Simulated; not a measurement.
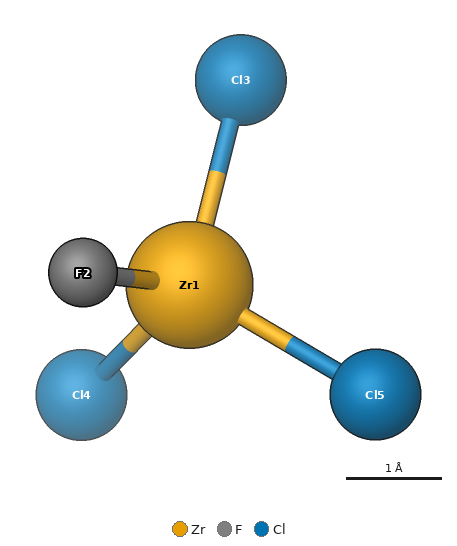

Figure 1. The structure as given in the input (ball-and-stick view, seen at a tilt; atoms are numbered from 1 in the order of the input). Sticks mark near contacts.

Geometry relaxation, with input and output: ZrCl$_{3}$F

ZrCl$_{3}$F, computed with RHF/def2-SVPD.

Figures and captions count atoms from 1; the log counts them from 0 in places.

**The program's output**
```
The last accepted step is kept in [file] (removed where the run ends without a failure and the disk answers)
Engine: dft, aarch64-unknown-linux-gnu
Functional definition: HF
  exchange = exact_x
  correlation = 0
1375 factors; integrals over basis functions are off by at most 3.9e-4 eV
mean field evaluation 1: about -41474.4016 eV, gradient 4.2e1 eV
mean field evaluation 2: about -41474.4841 eV, gradient 4.2e1 eV
mean field evaluation 4: about -41478.6949 eV, gradient 1.9e0 eV
mean field evaluation 8: about -41478.7290 eV, gradient 8.0e-2 eV
mean field -41478.72902543 eV, -1524.3151763922 hartree, gradient 2.8e-5 eV, S^2 0.000000; 0 other end points of the search recorded, 0 dependent functions left out
the calculation of the forces begins
reference -41478.72902543 eV, -1524.3151763922 hartree; 36, 36 occupied and 102, 102 virtual orbitals, 1375 factors
relax step   1: F+E_penalty+E_count = -41478.72902543 eV  Δ(F+E_penalty+E_count) = +0.000e0 eV  max|allowed force component| = 5.542e-1 eV/Å  Δτ_max = 0.0000 Å  (36 SCF iters, accepted)
these checks for a lower state are left out or cut short: starts, cluster_reference, orbital_swaps, neighbouring_geometries, increment
1375 factors; integrals over basis functions are off by at most 4.0e-4 eV
mean field evaluation 16: about -41478.7368 eV, gradient 1.3e-3 eV
mean field -41478.73685233 eV, -1524.3154640254 hartree, gradient 9.1e-6 eV, S^2 0.000000; 0 other end points of the search recorded, 0 dependent functions left out
the calculation of the forces begins
reference -41478.73685233 eV, -1524.3154640254 hartree; 36, 36 occupied and 102, 102 virtual orbitals, 1375 factors
relax step   2: F+E_penalty+E_count = -41478.73685233 eV  Δ(F+E_penalty+E_count) = -7.827e-3 eV  max|allowed force component| = 1.345e-1 eV/Å  Δτ_max = 0.0279 Å  (38 SCF iters, accepted)
these checks for a lower state are left out or cut short: starts, cluster_reference, orbital_swaps, neighbouring_geometries, increment
1375 factors; integrals over basis functions are off by at most 3.9e-4 eV
mean field -41478.73892684 eV, -1524.3155402624 hartree, gradient 8.9e-6 eV, S^2 0.000000; 0 other end points of the search recorded, 0 dependent functions left out
the calculation of the forces begins
reference -41478.73892684 eV, -1524.3155402624 hartree; 36, 36 occupied and 102, 102 virtual orbitals, 1375 factors
relax step   3: F+E_penalty+E_count = -41478.73892684 eV  Δ(F+E_penalty+E_count) = -2.075e-3 eV  max|allowed force component| = 5.628e-2 eV/Å  Δτ_max = 0.0109 Å  (39 SCF iters, accepted)
these checks for a lower state are left out or cut short: starts, cluster_reference, orbital_swaps, neighbouring_geometries, increment
1375 factors; integrals over basis functions are off by at most 3.9e-4 eV
mean field evaluation 32: about -41478.5798 eV, gradient 2.2e-3 eV
mean field -41478.73898438 eV, -1524.3155423769 hartree, gradient 9.0e-6 eV, S^2 0.000000; 0 other end points of the search recorded, 0 dependent functions left out
the calculation of the forces begins
reference -41478.73898438 eV, -1524.3155423769 hartree; 36, 36 occupied and 102, 102 virtual orbitals, 1375 factors
relax step   4: F+E_penalty+E_count = -41478.73898438 eV  Δ(F+E_penalty+E_count) = -5.754e-5 eV  max|allowed force component| = 4.084e-3 eV/Å  Δτ_max = 0.0011 Å  (39 SCF iters, accepted)
these checks for a lower state are left out or cut short: starts, cluster_reference, orbital_swaps, neighbouring_geometries, increment
1375 factors; integrals over basis functions are off by at most 3.9e-4 eV
mean field -41478.73898482 eV, -1524.3155423932 hartree, gradient 9.0e-6 eV, S^2 0.000000; 0 other end points of the search recorded, 0 dependent functions left out
the calculation of the forces begins
reference -41478.73898482 eV, -1524.3155423932 hartree; 36, 36 occupied and 102, 102 virtual orbitals, 1375 factors
relax step   5: F+E_penalty+E_count = -41478.73898482 eV  Δ(F+E_penalty+E_count) = -4.432e-7 eV  max|allowed force component| = 6.951e-5 eV/Å  Δτ_max = 0.0003 Å  (39 SCF iters, accepted)
1375 factors; integrals over basis functions are off by at most 3.9e-4 eV
mean field evaluation 64: about -41478.7385 eV, gradient 3.7e-1 eV
```

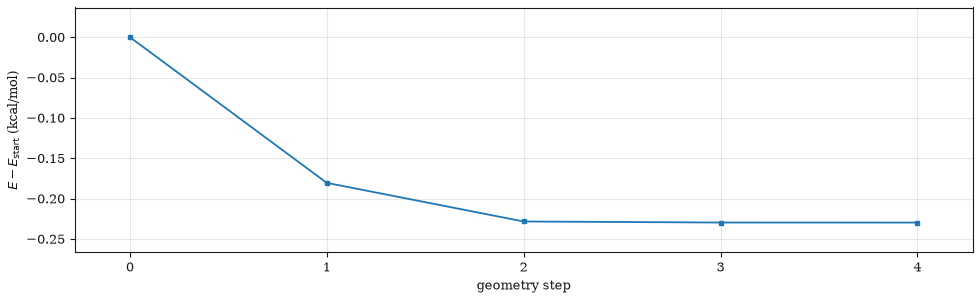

Figure 2. Progress of the relaxation, step by step (the first geometry is step 0 here and step 1 in the log).

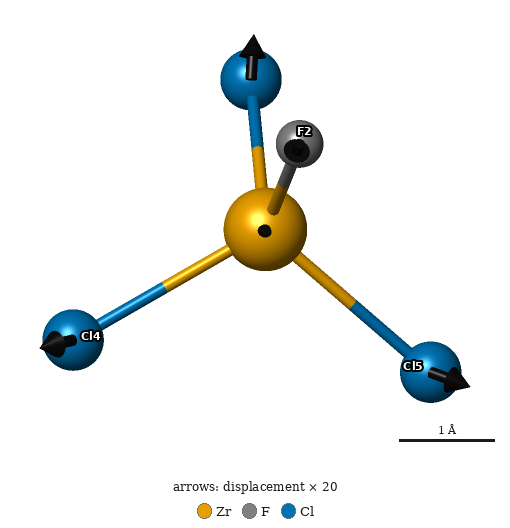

Figure 3. The starting structure with the displacements as black arrows, magnified 20 times (ball-and-stick view, seen at a tilt). The two geometries are laid on each other by the best rigid fit. After 4 geometry steps the energy has fallen by 0.23 kcal/mol. The largest force component goes from 0.55 to under 0.0001 eV/Å. The largest moves after the best rigid fit, 0.024 Å, are those of Cl3, Cl4 and Cl5. Largest moves by element: Cl 0.024 Å, F 0.020 Å, Zr 0.006 Å. Among the contacts that change: Zr1–Cl3 2.343 → 2.360 Å, Zr1–F2 1.904 → 1.890 Å. (Atoms are counted from 1 in the order of the input.)

```
mean field -41478.73898483 eV, -1524.3155423932 hartree, gradient 9.0e-6 eV, S^2 0.000000; 1 other end points of the search recorded, 0 dependent functions left out
the calculation of the forces begins
reference -41478.73898483 eV, -1524.3155423932 hartree; 36, 36 occupied and 102, 102 virtual orbitals, 1375 factors
Total energy: -41478.73898483 eV, -1524.3155423932 hartree
Atom 0 at     0.000471    -0.000573     0.075641 Å, force    -0.000001     0.000000    -0.000070 eV/Å
Atom 1 at     0.012250    -0.014928     1.965566 Å, force     0.000000    -0.000000     0.000037 eV/Å
Atom 2 at     2.231639     0.011036    -0.694293 Å, force    -0.000054    -0.000000     0.000011 eV/Å
Atom 3 at    -1.127169     1.938547    -0.658719 Å, force     0.000028    -0.000048     0.000010 eV/Å
Atom 4 at    -1.117192    -1.934073    -0.688196 Å, force     0.000028     0.000048     0.000011 eV/Å
Dipole moment:    -0.000056     0.000069    -0.009060 e Å
```

**Trajectory as extended XYZ (Å, eV, eV/Å), 5 frames, from step=1 to step=5**
```
5
Properties=species:S:1:pos:R:3:forces:R:3 step=1 energy=-41478.72903
Zr    0.0005   -0.0006    0.0812    0.0036  -0.0042   0.5542
F     0.0123   -0.0151    1.9852   -0.0019   0.0023  -0.3098
Cl    2.2087    0.0110   -0.7026    0.2764   0.0013  -0.0832
Cl   -1.1157    1.9189   -0.6673   -0.1397   0.2400  -0.0788
Cl   -1.1058   -1.9142   -0.6965   -0.1384  -0.2395  -0.0825
5
Properties=species:S:1:pos:R:3:forces:R:3 step=2 energy=-41478.73685
Zr    0.0005   -0.0006    0.0815   -0.0003   0.0003  -0.0389
F     0.0123   -0.0150    1.9751   -0.0008   0.0010  -0.1279
Cl    2.2364    0.0111   -0.6994   -0.1345  -0.0008   0.0565
Cl   -1.1296    1.9427   -0.6638    0.0681  -0.1171   0.0543
Cl   -1.1196   -1.9382   -0.6933    0.0675   0.1166   0.0561
5
Properties=species:S:1:pos:R:3:forces:R:3 step=3 energy=-41478.73893
Zr    0.0005   -0.0006    0.0762   -0.0003   0.0004  -0.0508
F     0.0122   -0.0149    1.9642    0.0004  -0.0004   0.0563
Cl    2.2312    0.0110   -0.6940    0.0084   0.0000  -0.0019
Cl   -1.1269    1.9381   -0.6585   -0.0042   0.0073  -0.0017
Cl   -1.1170   -1.9337   -0.6879   -0.0042  -0.0073  -0.0019
5
Properties=species:S:1:pos:R:3:forces:R:3 step=4 energy=-41478.73898
Zr    0.0005   -0.0006    0.0754    0.0000   0.0000   0.0041
F     0.0122   -0.0149    1.9654    0.0000   0.0000  -0.0026
Cl    2.2318    0.0110   -0.6941   -0.0001   0.0000  -0.0005
Cl   -1.1272    1.9387   -0.6586    0.0000  -0.0001  -0.0005
Cl   -1.1173   -1.9342   -0.6880    0.0000   0.0001  -0.0005
5
Properties=species:S:1:pos:R:3:forces:R:3 step=5 energy=-41478.73899
Zr    0.0005   -0.0006    0.0756    0.0000   0.0000  -0.0001
F     0.0123   -0.0149    1.9656    0.0000   0.0000   0.0000
Cl    2.2316    0.0110   -0.6943   -0.0001   0.0000   0.0000
Cl   -1.1272    1.9385   -0.6587    0.0000   0.0000   0.0000
Cl   -1.1172   -1.9341   -0.6882    0.0000   0.0000   0.0000
```

The run was set up as follows.

**Input**
```yaml
crystal:
  periodic: [false, false, false]
  atoms:
    - { symbol: Zr, position_ang: [0.000474, -0.000616, 0.081184] }
    - { symbol: F, position_ang: [0.012348, -0.015074, 1.985217] }
    - { symbol: Cl, position_ang: [2.208667, 0.01104, -0.702575] }
    - { symbol: Cl, position_ang: [-1.115682, 1.918883, -0.667323] }
    - { symbol: Cl, position_ang: [-1.105807, -1.914223, -0.696503] }
basis:
  gaussian: { orbitals: def2-SVPD }
hamiltonian:
  xc: hf
output:
  forces: true
relax:
  f_tol: 0.003
  max_steps: 120
```

Command:
```bash
dft run input.yaml --threads 1 --pin off --max-ram 2560MiB --backend cpu --events-out ev --progress --plain --runs-dir out
```

**Results in brief**

| quantity | value |
| --- | --- |
| outcome | converged |
| total energy | −41478.7390 eV |
| mean-field energy | −41478.7390 eV |
| largest force (length of the vector) at the end | under 0.001 eV/Å |
| hardware | 1 thread of Arm Neoverse N1, 98 GiB of memory available, shared host |
| wall time | 56 s |
| peak memory | 0.35 GiB |
